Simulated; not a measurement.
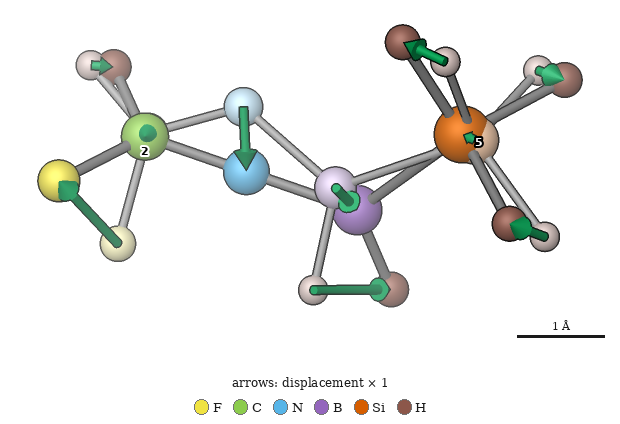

This is a relaxation of CH₅BFNSi (coarse preliminary run). The starting structure is drawn faded, the final one solid; green arrows show the displacements, at their true length. The two geometries are superimposed by the best rigid fit.

The picture is a ball-and-stick view, seen at a tilt.

The start comes from a force field.

All numbers below come from RKS PBE-D4/def2-SVP.

Input file:
```yaml
crystal:
  periodic: [false, false, false]
  atoms:
    - {symbol: F, position_ang: [-2.751500, 0.370200, 0.562200]}
    - {symbol: C, position_ang: [-1.726700, 0.858100, 1.254200]}
    - {symbol: N, position_ang: [-0.551000, 0.596900, 0.875600]}
    - {symbol: B, position_ang: [-0.111100, -0.213200, -0.340900]}
    - {symbol: Si, position_ang: [1.671000, -0.568700, -0.810000]}
    - {symbol: H, position_ang: [-1.889000, 1.470900, 2.145600]}
    - {symbol: H, position_ang: [-1.012500, -0.661700, -1.022600]}
    - {symbol: H, position_ang: [1.770900, -1.356600, -2.023100]}
    - {symbol: H, position_ang: [2.322900, -1.266600, 0.353500]}
    - {symbol: H, position_ang: [2.360100, 0.719600, -0.991400]}
basis:
  gaussian: {orbitals: def2-SVP}
hamiltonian: {xc: pbe, dispersion: d4}
relax: {f_tol: 0.03, max_steps: 200}
```

Command:
```bash
dft run in.yaml --threads 4 --pin off --events-out ev --progress --plain --max-ram 10444MiB
```

What happened in the run?

Answer. The largest moves after the best rigid fit, 1.49 Å, are those of F1 and H7. By element the largest moves are H 1.49 Å, F 1.49 Å, N 0.77 Å, B 0.67 Å, C 0.29 Å, Si 0.15 Å. Near-neighbour distances that change, for instance: N3–B4 1.526 → 1.367 Å, B4–Si5 1.877 → 2.031 Å, Si5–H8 1.450 → 1.509 Å, Si5–H10 1.472 → 1.509 Å. Among the angles between lasting bonds that change: C2–N3–B4 128.1° → 177.0°, F1–C2–H6 121.0° → 111.6°, N3–C2–H6 119.9° → 125.8°. Among other motions, groups turn about B4–Si5 by about 55°. After 14 accepted moves (16 points after the start) the energy has fallen by 34.4 kcal/mol. The largest force component goes from 3.5 to 0.016 eV/Å. The line search rejected the trial steps at points 12, 14 of the run, counted from 0. Cost: 23 s on 4 threads of Arm Neoverse V1, with other jobs on the host.
